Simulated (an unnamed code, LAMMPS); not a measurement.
# Glassy 72SiO2-20Al2O3-4ZnO-4BaO (mol %) (83 atoms): where an added charge goes, part 3 of 4

Aim: add and remove one electron in glassy 72SiO2-20Al2O3-4ZnO-4BaO (mol %) (83 atoms), with atoms held and relaxed, and read trapping energy and localisation.

unnamed code; Kohn-Sham DFT, PBE, PAW (set soft_2), plane waves.

The cell: 18 Si, 10 Al, 1 Zn, 1 Ba and 53 O. The quench rate of 20 K/ps is orders of magnitude faster than experiment. The starting topology of bonds comes from the classical model. Only the Γ point is sampled, in a cell whose shortest periodic width is 10 Å. Spin–orbit coupling is left out.

So far. Step 6 (An extra electron, atoms relaxed): The relaxation converged after 7 steps, 0.0567 eV below its start, with a largest force component of 0.045 eV/Å. Step 6 (An extra electron, atoms relaxed): An extra electron, atoms relaxed: the energy stands 7.77 eV above that of the reference, with a moment of 0.98 μB.

## 7. An extra electron, levels at the relaxed geometry

A single point at the new geometry gives levels and spin density.

File input.yaml:

```yaml
crystal:
  lattice:
    - [10.21058, 0.0, 0.0]
    - [0.0, 10.21058, 0.0]
    - [0.0, 0.0, 10.21058]
  atoms:
    - { symbol: Si, position: [0.41816, 0.00776, 0.97746] }
    - { symbol: Si, position: [0.85845, 0.60745, 0.5628] }
    - { symbol: Si, position: [0.52334, 0.18084, 0.17577] }
    - { symbol: Si, position: [0.15776, 0.64779, 0.54106] }
    - { symbol: Si, position: [0.13365, 0.42966, 0.98989] }
    - { symbol: Si, position: [0.38129, 0.54975, 0.09462] }
    [... 71 atom lines left out ...]
    - { symbol: O, position: [0.05851, 0.52052, 0.88352] }
    - { symbol: O, position: [0.29157, 0.33629, 0.43845] }
    - { symbol: O, position: [0.84097, 0.76621, 0.5857] }
    - { symbol: O, position: [0.49346, 0.50464, 0.45591] }
    - { symbol: O, position: [0.96357, 0.88398, 0.37521] }
    - { symbol: O, position: [0.02921, 0.01421, 0.93368] }
total_charge: -1
kpoints:
  mp_grid: { grid: [1, 1, 1] }
hamiltonian:
  xc: pbe
scf:
  occupations: { method: fermi_dirac, width: 0.01 }
  lower_state_search: "off"
output:
  forces: true
  stress: true
  populations: true
  dos:
    method: { smearing: { sigma: 0.08 } }
    de: 0.1
    projected: { site_lists: { Al: [Al], Ba: [Ba], O: [O], Si: [Si], Zn: [Zn] } }
  eigenvalues: true
  write_density: true
  write_potential: true
  volumetric_format: npy
magnetization:
  spin_polarized: true
  initial_magnetization: 1
```

Command:

```sh
dft run input.yaml --threads 4 --pin off --max-ram 8192MiB --backend cpu --events-out ev --progress --plain --runs-dir out
```

Numbers of over 12 decimals in the logs are rounded to 6 here.

The log of the run:

```text
[...]
Crystal: 83 atoms, lattice volume = 1064.514 Å³
Basis set: ecut = 420 eV, 20815 PW (Γ), exchange–correlation on 144×144×144 points (8 copies of the dense FFT grid, shifted against one another)
Bands: 305, of which v1, the nominal top of the filled ones, is band 222 counted from 1 (221 counted from 0)
Symmetry: 1 space group operations
[...]
k-points: 1
[...]
Starting moments: Σ|m| = 1 μB on 83 of 83 sites
[...]
SCF iter   1: F=—  HF=-56295.184294 eV  |F-HF|=—  |Δ(HF+E_count)|=         —  Δρ=5.82e-2 (↑5.78e-2 ↓5.82e-2)  dr2=1.54e2  dr2_m=8.51e-2  M=1.000 μB ∫|m|=1.033 μB  β_m=1.00  ethr=3.10e-3  ⟨swp⟩=9.0  Hψ=3417  notcnv=0  defer=118
[...]
SCF iter   2: F=—  HF=-56260.263116 eV  |F-HF|=—  |Δ(HF+E_count)|=         —  Δρ=2.78e-2 (↑2.76e-2 ↓2.78e-2)  dr2=4.14e1  dr2_m=5.48e-3  M=1.000 μB ∫|m|=1.059 μB  β_m=0.30  ethr=3.10e-3  ⟨swp⟩=2.5  Hψ=1159  notcnv=0  defer=155
[...]
SCF iter   8: F=—  HF=-56249.578037 eV  |F-HF|=—  |Δ(HF+E_count)|=   6.08e-3  Δρ=4.95e-4 (↑4.74e-4 ↓4.95e-4)  dr2=2.92e-3  dr2_m=1.65e-3  M=0.987 μB ∫|m|=1.046 μB  β_m=0.30  ethr=1.81e-6  ⟨swp⟩=2.0  Hψ=825  notcnv=0  defer=150
[...]
SCF iter  10: F=—  HF=-56249.584496 eV  |F-HF|=—  |Δ(HF+E_count)|=   4.04e-3  Δρ=9.39e-5 (↑9.39e-5 ↓5.97e-5)  dr2=1.82e-4  dr2_m=1.90e-5  M=0.978 μB ∫|m|=1.039 μB  β_m=0.70  ethr=3.49e-7  ⟨swp⟩=3.0  Hψ=936  notcnv=0  defer=150
[...]
SCF iter  15: F=—  HF=-56249.585385 eV  |F-HF|=—  |Δ(HF+E_count)|=   4.27e-7  Δρ=1.91e-6 (↑1.91e-6 ↓1.86e-6)  dr2=1.37e-7  dr2_m=2.06e-9  M=0.976 μB ∫|m|=1.037 μB  β_m=0.72  ethr=2.26e-11  ⟨swp⟩=22.5  Hψ=5935  notcnv=0
SCF iter  16: F=-56249.585385 eV  HF=-56249.585385 eV  |F-HF|=1.39e-8  |Δ(HF+E_count)|=   4.51e-8  Δρ=4.86e-7 (↑4.86e-7 ↓4.45e-7)  dr2=1.16e-8  dr2_m=1.90e-10  M=0.976 μB ∫|m|=1.037 μB  ethr=2.26e-11  ⟨swp⟩=10.0  Hψ=3577  notcnv=0
SCF 1 converged in 16 iterations: F = -56249.585385 eV  dr2 = 1.16e-8
[...]
SCF converged after 16 iterations
Magnetization: 0.9759 μB (221.9879 up, 221.0121 down)
Absolute magnetization: 1.0331 μB (∫|ρ↑−ρ↓|, with the PAW one-centre terms)
[...]
Per-site moments (μB) at R_I (Å): [(0.00111476, 0.661742), (0.00179449, 0.667607), (0.00103585, 0.662953), (0.000917912, 0.665763), (0.00120449, 0.661321), [...]
Free energy (F): -56249.585385 eV
[...]
Internal energy: -56249.584080 eV  (E = F + TS)
E sigma→0 (E₀):  -56249.584732 eV
Entropy (-TS):   -0.001306 eV (-0.016 meV/atom)
Fermi energy:    7.716794 eV
[...]
Σ components = -56249.585385   (vs F -56249.585385, Δ=0.00e0)
--- Forces (eV/Å), atoms counted from 1 ---
  atom   1  Si    -0.00987407     0.00505292     0.02699136
  atom   2  Si    -0.02348133    -0.01054659    -0.01343956
  atom   3  Si    -0.01185260    -0.00315802    -0.00463163
  atom   4  Si    -0.01135086     0.01313364    -0.02014472
[...]
atom  83  O     -0.01263614    -0.00072058     0.01608923
  max |Σ_I F_I| component: 6.01e-5 eV/Å
--- Stress (GPa, compression-positive) ---
        2.470538       0.705398       0.887098
        0.705408       1.452679       0.603287
        0.887100       0.603291       3.606212
  P = ⅓ Tr σ = 2.5098 GPa (25.098 kbar)
--- Band table (eV) ---
[...]
--- Löwdin populations: 83 sites ---
  site symbol       q [e]    m [muB]
     0     Si      2.2403     0.0101
     1     Si      2.2715     0.0136
     2     Si      2.2587     0.0088
[...]
82      O      6.8645     0.0064
  spilling = 0.011995 (of n_electrons = 443.000000)
```

Wall time 33 s (4 threads of AMD EPYC 7R32 (Zen 2), shared host); peak memory 2.2 GiB.

An extra electron, levels at the relaxed geometry: the energy stands 7.77 eV above that of the reference, with a moment of 0.98 μB.

The levels nearest the highest filled one (over half full), pooled over k-points and spins:

```
level less the highest filled one (eV)  occupation
                                 -4.13           1
                                 -3.88           1
                                 -3.87           1
                                     0       0.988
                                0.0881       0.012
                                  1.41           0
                                  1.53           0
                                  1.76           0
```

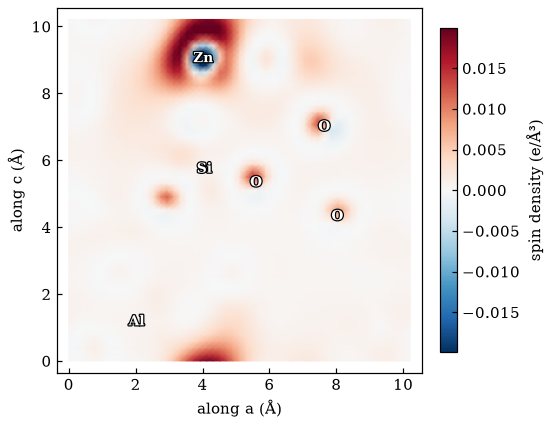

Spin density in the ac plane at fractional y = 0.588, with atoms of Si and Al and Zn and O within 0.2 Å of it. The map starts off the cell's origin, so that atoms lie inside it.

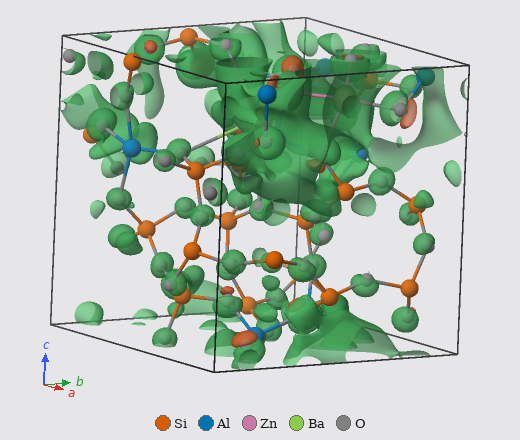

Surfaces of spin density = ±0.0019 e/Å³, which hold about 50 % of the integral of its size. The two colours are the two signs. Bonds to atoms that aren't drawn are left out.

## 8. Neutral at the geometry of the electron

The neutral cell at the new geometry gives the energy of that geometry without the charge.

File input.yaml:

```yaml
crystal:
  lattice:
    - [10.21058, 0.0, 0.0]
    - [0.0, 10.21058, 0.0]
    - [0.0, 0.0, 10.21058]
  atoms:
    [... the 83 atom lines of step 7 ...]
kpoints:
  mp_grid: { grid: [1, 1, 1] }
hamiltonian:
  xc: pbe
scf:
  occupations: { method: gaussian, width: 0.025 }
output:
  forces: true
  stress: true
  populations: true
  dos:
    method: { smearing: { sigma: 0.08 } }
    de: 0.1
    projected: { site_lists: { Al: [Al], Ba: [Ba], O: [O], Si: [Si], Zn: [Zn] } }
  eigenvalues: true
```

The log of the run:

```text
[...]
Crystal: 83 atoms, lattice volume = 1064.514 Å³
Basis set: ecut = 420 eV, 20815 PW (Γ), exchange–correlation on 144×144×144 points (8 copies of the dense FFT grid, shifted against one another)
Bands: 304, of which v1, the nominal top of the filled ones, is band 221 counted from 1 (220 counted from 0)
Symmetry: 1 space group operations
[...]
k-points: 1
[...]
SCF iter   1: F=—  HF=-56257.216298 eV  |F-HF|=—  |Δ(HF+E_count)|=         —  Δρ=1.89e-3  dr2=3.91e-2  ethr=1.77e-3  ⟨swp⟩=6.0  Hψ=1363  notcnv=0  defer=62
[...]
SCF iter   9: F=-56257.238669 eV  HF=-56257.238669 eV  |F-HF|=4.67e-9  |Δ(HF+E_count)|=  7.35e-10  Δρ=1.48e-6  dr2=2.19e-8  ethr=2.26e-11  ⟨swp⟩=18.0  Hψ=2177  notcnv=0
SCF 1 converged in 9 iterations: F = -56257.238669 eV  dr2 = 2.19e-8
[...]
SCF converged after 9 iterations
Free energy (F): -56257.238669 eV
[...]
Internal energy: -56257.238669 eV  (E = F + TS)
E sigma→0 (E₀):  -56257.238669 eV
Fermi energy:    5.679010 eV
[...]
--- Forces (eV/Å), atoms counted from 1 ---
  atom   1  Si    -0.03011996     0.03336789     0.11155399
  atom   2  Si     0.00992348     0.21937835    -0.38792489
  atom   3  Si    -0.11040862    -0.13454815     0.08596541
  atom   4  Si     0.10872944     0.04520884    -0.23992502
  atom   5  Si     0.26389790    -0.16201620     0.27747794
  atom   6  Si    -0.02377335     0.06379540     0.20171087
  atom   7  Si    -0.11896890    -0.11543255    -0.11710605
  atom   8  Si     0.08824729    -0.13918803    -0.23760927
  atom   9  Si     0.10238097     0.12098177     0.15561865
  atom  10  Si    -0.06533462    -0.05434198     0.01280506
  atom  11  Si    -0.21067120     0.29616113    -0.12868636
  atom  12  Si    -0.15220296     0.04943552     0.01571773
  atom  13  Si     0.06269940     0.01362773    -0.00294939
  atom  14  Si     0.13743403     0.01176798     0.40627220
[...]
atom  82  O     -0.00550618    -0.05036387     0.01828374
  atom  83  O     -0.04479328    -0.03081207    -0.08534927
  max |Σ_I F_I| component: 5.72e-5 eV/Å
--- Stress (GPa, compression-positive) ---
        1.921361       0.718962       1.003901
        0.718972       0.970366       0.574501
        1.003904       0.574503       3.284617
  P = ⅓ Tr σ = 2.0588 GPa (20.588 kbar)
--- Band table (eV) ---
[...]
--- Löwdin populations: 83 sites ---
  site symbol       q [e]
     0     Si      2.2266
     1     Si      2.2565
     2     Si      2.2463
[...]
82      O      6.8593
  spilling = 0.011899 (of n_electrons = 442.000000)
```

The job ended after 13 s (4 threads; peak memory 1.4 GiB; 46 s of CPU time).

Neutral at the geometry of the electron: the energy stands 0.118 eV above that of the reference.

## 9. An extra hole, atoms held

The electron count changes by one with the atoms held: a vertical process, on a uniform background, with spin and a narrow Fermi–Dirac smearing. Its energy against the neutral cell hangs on the program's zero of potential.

input.yaml, as its differences from that of step 8:

```diff
@@ -6,3 +6,4 @@
   atoms:
-    [... the 83 atom lines of step 7 ...]
+    [... the 83 atom lines of step 4 ...]
+total_charge: 1
 kpoints:
@@ -12,3 +13,4 @@
 scf:
-  occupations: { method: gaussian, width: 0.025 }
+  occupations: { method: fermi_dirac, width: 0.01 }
+  lower_state_search: "off"
 output:
@@ -22 +24,7 @@
   eigenvalues: true
+  write_density: true
+  write_potential: true
+  volumetric_format: npy
+magnetization:
+  spin_polarized: true
+  initial_magnetization: 1
```

The log of the run:

```text
[...]
Crystal: 83 atoms, lattice volume = 1064.514 Å³
Basis set: ecut = 420 eV, 20815 PW (Γ), exchange–correlation on 144×144×144 points (8 copies of the dense FFT grid, shifted against one another)
Bands: 304, of which v1, the nominal top of the filled ones, is band 221 counted from 1 (220 counted from 0)
Symmetry: 1 space group operations
[...]
k-points: 1
[...]
Starting moments: Σ|m| = 1 μB on 83 of 83 sites
[...]
SCF iter   1: F=—  HF=-56311.492452 eV  |F-HF|=—  |Δ(HF+E_count)|=         —  Δρ=6.24e-2 (↑6.22e-2 ↓6.24e-2)  dr2=1.70e2  dr2_m=2.81e-1  M=1.000 μB ∫|m|=1.037 μB  β_m=1.00  ethr=3.10e-3  ⟨swp⟩=9.0  Hψ=3468  notcnv=0  defer=122
[...]
SCF iter   2: F=—  HF=-56272.173335 eV  |F-HF|=—  |Δ(HF+E_count)|=         —  Δρ=3.10e-2 (↑2.88e-2 ↓3.10e-2)  dr2=4.48e1  dr2_m=2.35e-1  M=0.246 μB ∫|m|=0.419 μB  β_m=0.30  ethr=3.10e-3  ⟨swp⟩=3.0  Hψ=1168  notcnv=0  defer=152
[...]
spin=Collinear: Kerker preconditioning applied to the charge; magnetization (m = ρ↑ − ρ↓) channel mixes plain (no charge-response kernel on spin).
SCF iter   3: F=—  HF=-56266.150660 eV  |F-HF|=—  |Δ(HF+E_count)|=    6.02e0  Δρ=2.11e-2 (↑2.04e-2 ↓2.11e-2)  dr2=2.36e1  dr2_m=1.31e-1  M=0.965 μB ∫|m|=1.042 μB  β_m=0.30  ethr=3.10e-3  ⟨swp⟩=2.0  Hψ=798  notcnv=0  defer=152
SCF iter   4: F=—  HF=-56262.824057 eV  |F-HF|=—  |Δ(HF+E_count)|=    3.33e0  Δρ=1.50e-2 (↑1.18e-2 ↓1.50e-2)  dr2=1.04e1  dr2_m=2.10e-1  M=0.810 μB ∫|m|=0.939 μB  β_m=0.30  ethr=3.10e-3  ⟨swp⟩=3.0  Hψ=960  notcnv=0  defer=152
[...]
SCF iter  13: F=—  HF=-56260.857266 eV  |F-HF|=—  |Δ(HF+E_count)|=   1.60e-2  Δρ=2.36e-3 (↑1.75e-3 ↓2.36e-3)  dr2=1.73e-1  dr2_m=1.82e-2  M=0.999 μB ∫|m|=1.086 μB  β_m=0.30  ethr=8.44e-5  ⟨swp⟩=3.5  Hψ=471  notcnv=0  defer=156
[...]
SCF iter  15: F=—  HF=-56260.861953 eV  |F-HF|=—  |Δ(HF+E_count)|=   2.98e-3  Δρ=1.94e-3 (↑9.30e-4 ↓1.94e-3)  dr2=1.25e-1  dr2_m=1.17e-2  M=1.000 μB ∫|m|=1.095 μB  β_m=0.31  ethr=2.97e-5  ⟨swp⟩=2.0  Hψ=462  notcnv=0  defer=156
[...]
SCF iter  38: F=-56260.846168 eV  HF=-56260.846168 eV  |F-HF|=2.73e-8  |Δ(HF+E_count)|=   4.37e-9  Δρ=1.18e-6 (↑2.15e-7 ↓1.18e-6)  dr2=3.28e-8  dr2_m=3.21e-9  M=0.999 μB ∫|m|=1.103 μB  β_m=0.49  ethr=1.16e-11  ⟨swp⟩=5.0  Hψ=3087  notcnv=0
SCF iter  39: F=-56260.846168 eV  HF=-56260.846168 eV  |F-HF|=1.12e-8  |Δ(HF+E_count)|=   2.09e-9  Δρ=4.38e-7 (↑1.72e-7 ↓4.38e-7)  dr2=1.37e-8  dr2_m=3.30e-10  M=0.999 μB ∫|m|=1.103 μB  ethr=7.44e-12  ⟨swp⟩=6.0  Hψ=2747  notcnv=0
SCF 1 converged in 39 iterations: F = -56260.846168 eV  dr2 = 1.37e-8
[...]
SCF converged after 39 iterations
Magnetization: 0.9989 μB (220.9994 up, 220.0006 down)
Absolute magnetization: 1.1048 μB (∫|ρ↑−ρ↓|, with the PAW one-centre terms)
[...]
Per-site moments (μB) at R_I (Å): [(-3.2416248926922575e-5, 0.662307), (-0.000184909, 0.666992), (-4.1706695493968376e-5, 0.663988), (-0.00103901, 0.664703), (-0.000178729, [...]
Free energy (F): -56260.846168 eV
[...]
Internal energy: -56260.836419 eV  (E = F + TS)
E sigma→0 (E₀):  -56260.841293 eV
Entropy (-TS):   -0.009748 eV (-0.117 meV/atom)
Fermi energy:    3.330151 eV
[...]
Σ components = -56260.846168   (vs F -56260.846168, Δ=0.00e0)
--- Forces (eV/Å), atoms counted from 1 ---
  atom   1  Si     0.06410255     0.28234152     0.19307092
  atom   2  Si    -0.38090304    -0.00080171    -0.15408684
  atom   3  Si    -0.08244274     0.04386221     0.04598492
  atom   4  Si    -0.09184653    -0.53895095    -0.71259510
[...]
atom  83  O      0.03515934    -0.28612525    -0.04935174
  max |Σ_I F_I| component: 3.50e-5 eV/Å
--- Stress (GPa, compression-positive) ---
        2.727104       0.687591       0.875523
        0.687601       2.045900       0.633006
        0.875530       0.633011       3.746478
  P = ⅓ Tr σ = 2.8398 GPa (28.398 kbar)
--- Band table (eV) ---
[...]
--- Löwdin populations: 83 sites ---
  site symbol       q [e]    m [muB]
     0     Si      2.2208    -0.0005
     1     Si      2.2491    -0.0015
     2     Si      2.2366    -0.0004
[...]
82      O      6.8551     0.0011
  spilling = 0.011774 (of n_electrons = 441.000000)
```

The job ended after 51 s (4 threads; peak memory 2.2 GiB; 3.3 min of CPU time).

An extra hole, atoms held: the energy stands 3.49 eV below that of the reference, with a moment of 1.00 μB.

The levels nearest the highest filled one (over half full), pooled over k-points and spins:

```
level less the highest filled one (eV)  occupation
                               -0.0895           1
                               -0.0604       0.999
                               -0.0445       0.997
                                     0       0.819
                                0.0299       0.185
                                  4.48           0
                                  4.49           0
                                  5.96           0
```

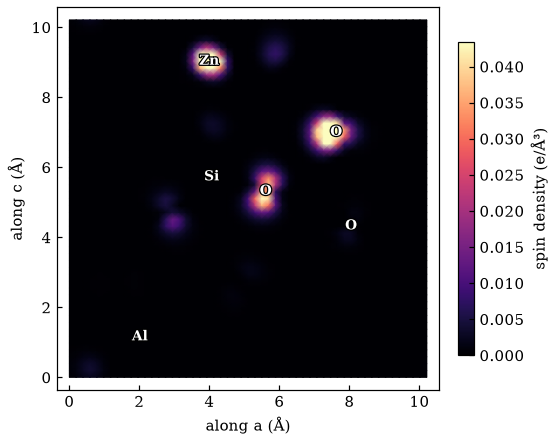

Spin density in the ac plane at fractional y = 0.590, with atoms of Si and Al and Zn and O within 0.2 Å of it. The map starts off the cell's origin, so that atoms lie inside it.

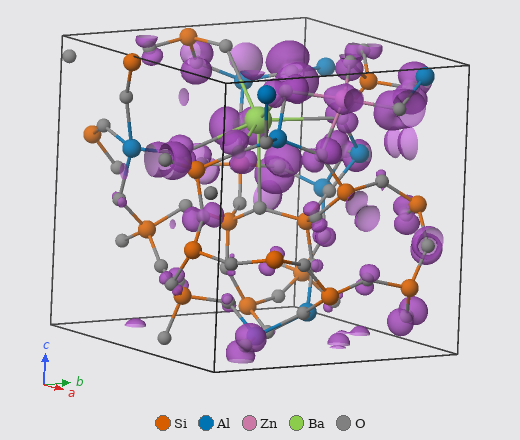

Surface of spin density = 0.0074 e/Å³, which holds about 70 % of the integral of its size. Bonds to atoms that aren't drawn are left out.

## 10. An extra hole, atoms relaxed

The atoms now respond to the charge; the energy gained comes from screening by the atoms, from trapping if the charge localises, and from any strain left in the reference.

Input and log are left out; they have the form of those shown for this kind of step.

Run time: 2.6 min. Hardware: 4 threads of AMD EPYC 7R32 (Zen 2), shared host; peak memory 2.1 GiB; 9.9 min of CPU time.

The relaxation converged after 9 steps, 0.177 eV below its start, with a largest force component of 0.035 eV/Å.

An extra hole, atoms relaxed: the energy stands 3.67 eV below that of the reference, with a moment of 1.00 μB.

(Part 3 of 4 ends here.)

[Logs are printed without paths, hosts, clocks, repeated set-up lines and the standing remarks that a program may print on its own settings, such as how far it seeks lower states.]

[Hosts, paths, dates, database ids (printed as entryN), source tags and the programs' standing remarks are cut or masked in the printed files.]
